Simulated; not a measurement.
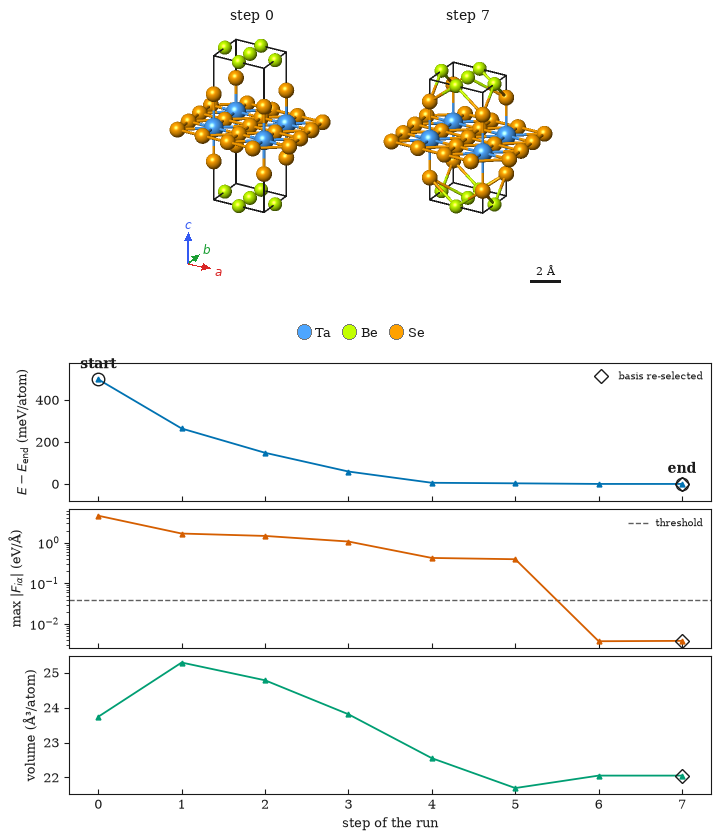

First and last geometry of a relaxation of solid TaBe3Se5 (a generated structure, set up in P6/mmm) (coarse preliminary run), with the history of the run. Style: ball-and-stick. Shown: the cell of the calculation, slightly off an axis.

Method: DFT PBE, scalar-relativistic, plane waves, PAW. Settings: plane-wave cutoff 420 eV; k-point mesh 6 × 6 × 2; occupations gaussian; smearing width 0.1 eV; no spin polarisation; cell and atoms relaxed; force threshold 0.04 eV/Å; at most 70 steps.

What do the curves and the structures tell?

It converged. The largest moves relative to the cell, 0.68 Å, are those of Se atoms. Be and Ta stay in place. The drawn cell changes as follows: a = b 4.985 → 5.255 Å (+5.4 %), c 9.925 → 8.300 Å (−16.4 %); the volume changes by −7.1 %. Some distances before and after: Se–Se 5.287 → 3.052 Å, Be–Se 3.633 → 3.039 Å, Se–Ta 2.319 → 2.624 Å, Se–Se 2.493 → 2.627 Å. The space group stays P6/mmm (No. 191). Over 6 accepted moves (7 points after the start) the energy falls by 498 meV per atom. Largest force component: 4.6 eV/Å at the start, 0.0038 eV/Å at the end. Pressure: 13.79 GPa at the start and −0.17 GPa at the end. At 1 point the geometry stayed and the basis and grid were re-selected for the new cell (energy shift of less than 0.05 meV per atom at most each time). Cost: 48 s on 1 thread of INTEL(R) XEON(R) PLATINUM 8581C CPU @ 2.30GHz (Emerald Rapids), on a shared host, peak memory 0.61 GiB.

```json
{"step": "0", "E − E(0), meV/atom": "0.00", "largest force component, eV/Å": "4.6430", "pressure, GPa": "13.79", "volume, Å³/atom": "23.736", "note": ""}
{"step": "1", "E − E(0), meV/atom": "-234.15", "largest force component, eV/Å": "1.6886", "pressure, GPa": "3.10", "volume, Å³/atom": "25.288", "note": ""}
{"step": "2", "E − E(0), meV/atom": "-349.85", "largest force component, eV/Å": "1.4749", "pressure, GPa": "0.04", "volume, Å³/atom": "24.781", "note": ""}
{"step": "3", "E − E(0), meV/atom": "-439.16", "largest force component, eV/Å": "1.0736", "pressure, GPa": "-1.17", "volume, Å³/atom": "23.808", "note": ""}
{"step": "4", "E − E(0), meV/atom": "-492.77", "largest force component, eV/Å": "0.4232", "pressure, GPa": "-0.75", "volume, Å³/atom": "22.552", "note": ""}
{"step": "5", "E − E(0), meV/atom": "-495.35", "largest force component, eV/Å": "0.3936", "pressure, GPa": "0.30", "volume, Å³/atom": "21.698", "note": ""}
{"step": "6", "E − E(0), meV/atom": "-498.27", "largest force component, eV/Å": "0.0038", "pressure, GPa": "-0.17", "volume, Å³/atom": "22.054", "note": ""}
{"step": "7", "E − E(0), meV/atom": "-498.32", "largest force component, eV/Å": "0.0038", "pressure, GPa": "-0.17", "volume, Å³/atom": "22.054", "note": "same geometry, new basis"}
```

Limits of the set-up: without a dispersion correction the spacing of layers or molecules that only dispersion holds together is unreliable.
